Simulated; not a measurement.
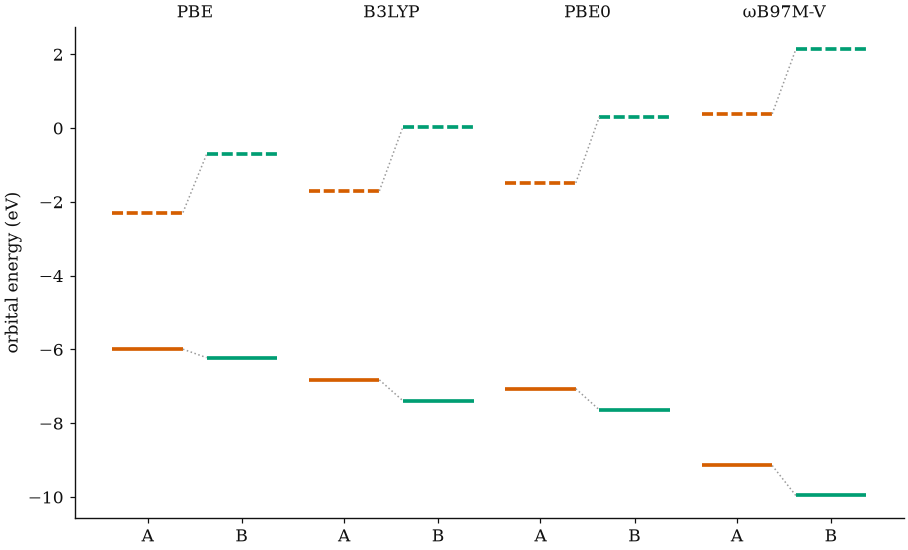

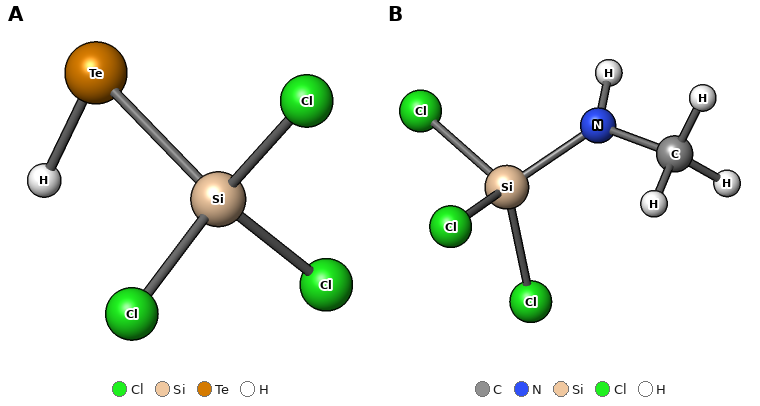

One change: A, SiHTeCl₃ (SMILES Cl[Si](Cl)(Cl)[TeH]), becomes B, CH₄Cl₃NSi (SMILES CN[Si](Cl)(Cl)Cl). TeH on Si is replaced by CH₄N (bound through N). HOMO (solid) and LUMO (dashed) computed in def2-TZVPP at PBE0-D4/def2-TZVP geometries, both minima by their frequencies, gas phase. Empty levels above zero depend strongly on the basis.

Question: What does the change do to HOMO and LUMO?

Answer: PBE: the HOMO falls by 0.23 eV, the LUMO rises by 1.57 eV, and the separation goes from 3.70 to 5.51 eV. B3LYP: the HOMO falls by 0.57 eV, the LUMO rises by 1.74 eV, and the separation goes from 5.12 to 7.42 eV. PBE0: the HOMO falls by 0.57 eV, the LUMO rises by 1.79 eV, and the separation goes from 5.58 to 7.95 eV. ωB97M-V: the HOMO falls by 0.81 eV, the LUMO rises by 1.75 eV, and the separation goes from 9.53 to 12.09 eV.

Question: Do the functionals agree on the effect?

Answer: They agree on the direction for both levels; the HOMO shift lies between −0.81 and −0.23 eV and the LUMO shift between 1.57 and 1.79 eV, while the separations themselves differ by up to 6.6 eV between functionals.

Caveats: core potentials past krypton; spin-orbit coupling is left out, and with Te it can shift these values.
